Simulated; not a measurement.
**GdB: properties of a relaxed candidate**

The task, for GdB: compute bands, density of states and charges.

Method: DFT PBE, scalar-relativistic, plane waves, PAW.

**1. The starting structure**

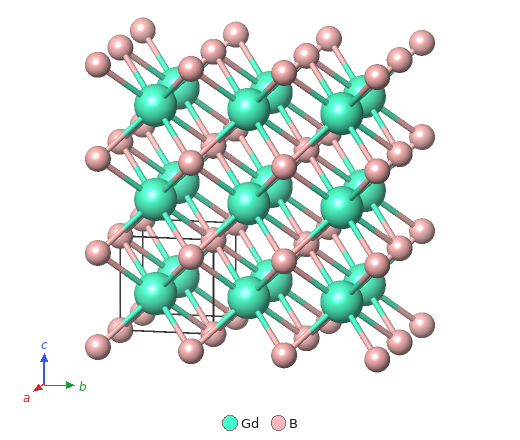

Start, viewed slightly off an axis; gadolinium teal, boron pink. 2×3×3 cells are drawn. Atoms on the faces are drawn again on the opposite ones.

Coordinates:

```cif
data_structure
_symmetry_space_group_name_H-M 'P 1'
_symmetry_Int_Tables_number 1
_cell_length_a 3.2453
_cell_length_b 3.2453
_cell_length_c 3.2453
_cell_angle_alpha 90.000
_cell_angle_beta 90.000
_cell_angle_gamma 90.000
_cell_volume 34.18
loop_
_atom_site_label
_atom_site_type_symbol
_atom_site_fract_x
_atom_site_fract_y
_atom_site_fract_z
_atom_site_occupancy
Gd1 Gd 0.50000 0.50000 0.50000 1
B1 B 0.00000 0.00000 0.00000 1
```

It is the end of an earlier relaxation with the same method, from a database cell with other species swapped in; it is a trial structure. At a tolerance of 0.05 Å it has space group Pm-3m (No. 221); it has 17.09 Å³/atom, an uncorrected energy of +0.27 eV/atom over the elements.

**2. Electronic structure at the relaxed geometry**

input.yaml reads:

```yaml
crystal:
  lattice:
    - [3.2452858134, 0.0, 0.0]
    - [0.0, 3.2452858134, 0.0]
    - [0.0, 0.0, 3.2452858134]
  atoms:
    - { symbol: Gd, position: [0.5, 0.5, 0.5], spin: 7.63 }
    - { symbol: B, position: [0.0, 0.0, 0.0] }
basis:
  ecutwfc: 420
kpoints:
  mp_grid: { grid: [18, 18, 18] }
  band_path:
    path:
      - [[0.0, 0.0, 0.0], [0.0, 0.5, 0.0], [0.5, 0.5, 0.0], [0.0, 0.0, 0.0], [0.5, 0.5, 0.5], [0.0, 0.5, 0.0]]
      - [[0.5, 0.5, 0.5], [0.5, 0.5, 0.0]]
    npoints: 14
hamiltonian:
  xc: pbe
scf:
  occupations: { method: gaussian, width: 0.1 }
  n_extra_bands: 6
output:
  forces: true
  stress: true
  eigenvalues: true
  populations: true
  dos: { projected: true, de: 0.02, nscf_kmesh: { grid: [22, 22, 22] } }
  bader: true
magnetization:
  spin_polarized: true
checkpoint:
  read: start.run
  write: ck
  compress: false
  write_wavefunctions: false
  write_every: 100000
```

Command:

```bash
$ dft run input.yaml --threads 1 --pin off --max-ram 2048MiB --backend cpu --events-out ev --progress --plain --runs-dir out
```

The log of the run (excerpt; [...] marks lines left out):

```text
Warning: the band count 17 (scf.n_extra_bands) hosts the net moment |M| = 7.6300 μB (N_el = 21) but caps the reachable moment at 2·n_bands − N_el = 13.0000 μB, below the 19 bands that the automatic rule leaves for it — a moment growing past the seed, or the majority channel's smearing [...]
Warning: checkpoint.read: spin seed differs: saved d0ad0e19d071…, current e0c1b382ecb1…; the loaded state replaces the seed-built initial guess (but the starting_ns of a DFT+U solve that opens without the state's occupation matrices), so the run may converge into the producing seed's [...]
Warning: RAYON_NUM_THREADS=1 ignored (pool sized by the plan → 1); use --threads N
Gd: projections on atomic orbitals take those of the free atom [Kr 4d10] 4f7 5s2 5p6 5d1 6s2, of charge +0.00 (hamiltonian.pseudopotentials.projection_atoms); the dataset's partial waves leave at most 2.5e-4 of an orbital's norm unspanned inside its sphere
scf.n_extra_bands = 6 over 11 filled bands (N_el = 21.0): the run solves 17 bands
[...]
Pseudopotentials: kind: paw
Pseudopotential: Gd, paw, valence charge 18, recommended cutoff 420 eV (normal), Gd.paw
Pseudopotential: B, paw, valence charge 3, recommended cutoff 420 eV (normal), B.paw
Functional definition: PBE
[...]
Crystal: 2 atoms, lattice volume = 34.179 Å³
Basis set: ecut = 420 eV, 691 PW (Γ), exchange–correlation on 48×48×48 points (8 copies of the dense FFT grid, shifted against one another)
Bands: 17, of which v1, the nominal top of the filled ones, is band 11 counted from 1 (10 counted from 0)
Symmetry: 48 space group operations
Space group: Pm-3m (ITA 221), of the structure as read, at distance tolerance 3.2e-5 Å
[...]
SCF iter   2: F=-9487.600565 eV  HF=-9487.600565 eV  |F-HF|=5.09e-11  |Δ(HF+E_count)|=   3.09e-9  Δρ=1.45e-7 (↑1.45e-7 ↓1.44e-7)  dr2=5.00e-11  dr2_m=2.24e-13  M=7.043 μB ∫|m|=7.179 μB  ethr=1.00e-12  ⟨swp⟩=6.5  Hψ=29700  notcnv=0
[...]
NSCF: frozen V_eff on 86 k-points
NSCF: frozen V_eff on 364 k-points
SCF converged after 2 iterations
Magnetization: 7.0425 μB (14.0213 up, 6.9787 down)
Absolute magnetization: 7.1788 μB (∫|ρ↑−ρ↓|, with the PAW one-centre terms)
Spin contamination: 0.0674 ħ² per cell (⟨S²⟩ above its minimum at these occupations)
Per-site moments (μB) at R_I (Å): [(6.936994622905391, 1.159331232240079), (-0.06580402521025008, 1.159331232240079)]
Free energy (F): -9487.600565 eV
[...]
E sigma→0 (E₀):  -9487.597952 eV
Entropy (-TS):   -0.005227 eV (-2.613 meV/atom)
Fermi energy:    13.807878 eV
[...]
--- Forces (eV/Å), atoms counted from 1 ---
  atom   1  Gd     0.00000000    -0.00000000    -0.00000000
  atom   2  B     -0.00000000     0.00000000    -0.00000000
[...]
--- Stress (GPa, compression-positive) ---
       -0.028895       0.000000       0.000000
        0.000000      -0.028895       0.000000
        0.000000       0.000000      -0.028895
  P = ⅓ Tr σ = -0.0289 GPa (-0.289 kbar)
--- Band table (eV; the first three rows and the last of 440) ---
  k-point 0 ↑: bands = ["-30.7360", "-7.7602", "-7.7602", "-7.7602", "5.3571", "9.8554", "9.8554", "9.8554", "9.8583", "9.8583", "9.8583", "9.9753", "12.9631", "12.9631", "16.4799", "16.4799", "16.4799"]
[...]
--- Löwdin populations: 2 sites ---
  site symbol       q [e]    m [muB]
     0     Gd     17.5862     7.1370
     1      B      3.3897    -0.0905
  spilling = 0.001147 (of n_electrons = 21.000000)
--- Bader charges: 2 sites ---
  site symbol  charge [e]  shift [e]    m [muB]
     0     Gd      1.3005     0.0000     7.0724
     1      B     -1.3005     0.0000    -0.0299
  estimated error of the sums over rays = 2.4e-4 e
```

Run time: 19 s. Hardware: 1 thread of Intel Xeon 6975P-C (Granite Rapids), shared host; peak memory 0.55 GiB.

start.run is the saved state of the run that this one goes on from.

Per atom:

| atom | moment in the atom's sphere (μB) | Löwdin electrons | Bader charge (e) | Bader volume (Å³) |
| --- | --- | --- | --- | --- |
| Gd1 | 6.94 | 17.59 | +1.30 | 17.0 |
| B2 | -0.07 | 3.39 | -1.30 | 17.1 |

From bands.tsv, the levels nearest the Fermi level at the path's corners, in eV from the Fermi level:

```
point  band 13 up  band 6 dn  band 14 up  band 7 dn  band 15 up  band 8 dn  band 9 dn  band 10 dn
    Γ       -0.84       0.07       -0.84       0.07        2.67       0.82       0.82        0.82
    X       -3.81      -3.82        0.17       0.64        0.34       0.64       0.91        1.13
    M       -0.59      -0.75       -0.59      -0.75        0.03       0.76       1.02        1.19
    Γ       -0.84       0.07       -0.84       0.07        2.67       0.82       0.82        0.82
    R       -3.52      -3.28       -3.52      -3.28       -2.42      -3.28       1.21        1.21
    X       -3.81      -3.82        0.17       0.64        0.34       0.64       0.91        1.13
    R       -3.52      -3.28       -3.52      -3.28       -2.42      -3.28       1.21        1.21
    M       -0.59      -0.75       -0.59      -0.75        0.03       0.76       1.02        1.19
```

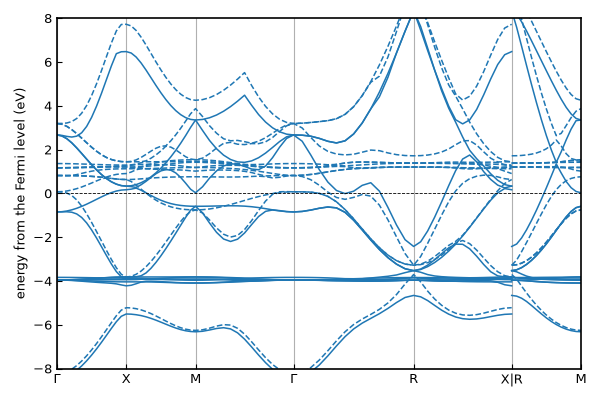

Bands along the path. Spin down is dashed. Deeper bands lie below the window drawn.

States per cell in windows of 1 eV, from dos.tsv and pdos.tsv (zero at the Fermi level):

```
from  to  total  Gd 5d  Gd 4f  B 2s  B 2p
  -8  -7   0.17   0.01   0.00  0.07  0.01
  -7  -6   0.71   0.18   0.01  0.34  0.04
  -6  -5   1.07   0.37   0.04  0.56  0.04
  -5  -4   1.53   0.03   1.45  0.02  0.03
  -4  -3   5.70   0.10   5.43  0.02  0.12
  -3  -2   1.17   0.43   0.05  0.03  0.58
  -2  -1   1.26   0.44   0.06  0.04  0.65
  -1   0   1.36   0.53   0.11  0.04  0.64
   0   1   1.84   0.49   0.66  0.05  0.60
   1   2   7.30   0.88   5.73  0.04  0.57
```

The solved bands begin to run out at 2.3 eV, so nothing above is shown.

Below -8 eV lie 8 or so more states.

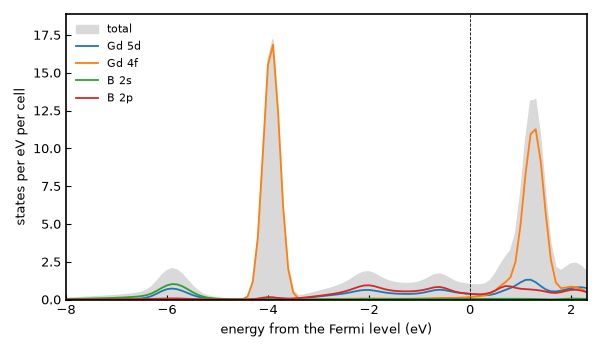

Total and projected density of states, smoothed over about 0.40 eV.

**3. Variant: lower_state_search off**

input.yaml reads:

```yaml
crystal:
  lattice:
    - [3.2452858134, 0.0, 0.0]
    - [0.0, 3.2452858134, 0.0]
    - [0.0, 0.0, 3.2452858134]
  atoms:
    - { symbol: Gd, position: [0.5, 0.5, 0.5], spin: 7.63 }
    - { symbol: B, position: [0.0, 0.0, 0.0] }
basis:
  ecutwfc: 420
kpoints:
  mp_grid: { grid: [18, 18, 18] }
hamiltonian:
  xc: pbe
scf:
  occupations: { method: gaussian, width: 0.1 }
  lower_state_search: "off"
output:
  forces: true
  eigenvalues: true
  stress: true
magnetization:
  spin_polarized: true
```

Command:

```bash
$ dft run input.yaml --threads 1 --pin off --max-ram 2048MiB --backend cpu --events-out ev --progress --plain --runs-dir out
```

The log of the run (excerpt; [...] marks lines left out):

```text
Warning: RAYON_NUM_THREADS=1 ignored (pool sized by the plan → 1); use --threads N
[...]
[... 4 set-up lines as earlier in the session ...]
[...]
Crystal: 2 atoms, lattice volume = 34.179 Å³
Basis set: ecut = 420 eV, 691 PW (Γ), exchange–correlation on 48×48×48 points (8 copies of the dense FFT grid, shifted against one another)
Bands: 19, of which v1, the nominal top of the filled ones, is band 11 counted from 1 (10 counted from 0)
[... 2 set-up lines as earlier in the session ...]
Magnetic group: BNS 221.92 (UNI 1594), of the structure as read, at distance tolerance 3.2e-5 Å
k-points: 220 of 5832
[...]
Starting moments: Σ|m| = 7.63 μB on 1 of 2 sites
[...]
Absolute magnetization: 7.1788 μB (∫|ρ↑−ρ↓|, with the PAW one-centre terms)
Spin contamination: 0.0674 ħ² per cell (⟨S²⟩ above its minimum at these occupations)
Per-site moments (μB) at R_I (Å): [(6.936982727981559, 1.159331232240079), (-0.06575527113158491, 1.159331232240079)]
Free energy (F): -9487.600565 eV
[...]
E sigma→0 (E₀):  -9487.597952 eV
Entropy (-TS):   -0.005226 eV (-2.613 meV/atom)
Fermi energy:    13.807942 eV
[...]
--- Forces (eV/Å), atoms counted from 1 ---
  atom   1  Gd     0.00000000    -0.00000000     0.00000000
  atom   2  B     -0.00000000    -0.00000000     0.00000000
[...]
--- Stress (GPa, compression-positive) ---
       -0.028957       0.000000       0.000000
        0.000000      -0.028957       0.000000
        0.000000       0.000000      -0.028957
  P = ⅓ Tr σ = -0.0290 GPa (-0.290 kbar)
--- Band table (eV; the first three rows and the last of 440) ---
  k-point 0 ↑: bands = ["-30.7360", "-7.7601", "-7.7601", "-7.7601", "5.3569", "9.8554", "9.8554", "9.8554", "9.8583", "9.8583", "9.8583", "9.9753", "12.9630", "12.9630", "16.4797", "16.4797", "16.4797", "19.7709", "19.7709"]
[...]
```

Run time: 9.9 s. Hardware: 1 thread of Intel Xeon 6975P-C (Granite Rapids), shared host; peak memory 0.54 GiB.

| run | ending | energy change | pressure (GPa) | gap (eV) | abs. moment (μB) | force (eV/Å) | cycles | time |
| --- | --- | --- | --- | --- | --- | --- | --- | --- |
| step 2 | converged | 0 | 0.0 | 0.00 | 7.18 | 0.00 | - | 19 s |
| variant | converged | 0.0 meV/atom | 0.0 | 0.00 | 7.18 | 0.00 | 11 | 9.9 s |

Changing the search for lower states hardly moves the energy: 0.0 meV/atom.

**4. Outcome**

```
                 quantity                 value
                      gap          none (metal)
states at the Fermi level  1.05 per eV per cell
            Bader charges   Gd +1.30, B -1.30 e
```

In words: Bands cross the Fermi level: a metal at this level of theory. Of the projected weight within 0.25 eV of the Fermi level, the largest part is Gd 5d (39 %) and B 2p (38 %). Charge transfer between the atoms is strong (Bader charges up to 1.3 e). Spin-orbit coupling is left out, which matters for the bands of Gd. The open f shell has no Hubbard U here, which places its levels poorly. Other magnetic orders were not searched.
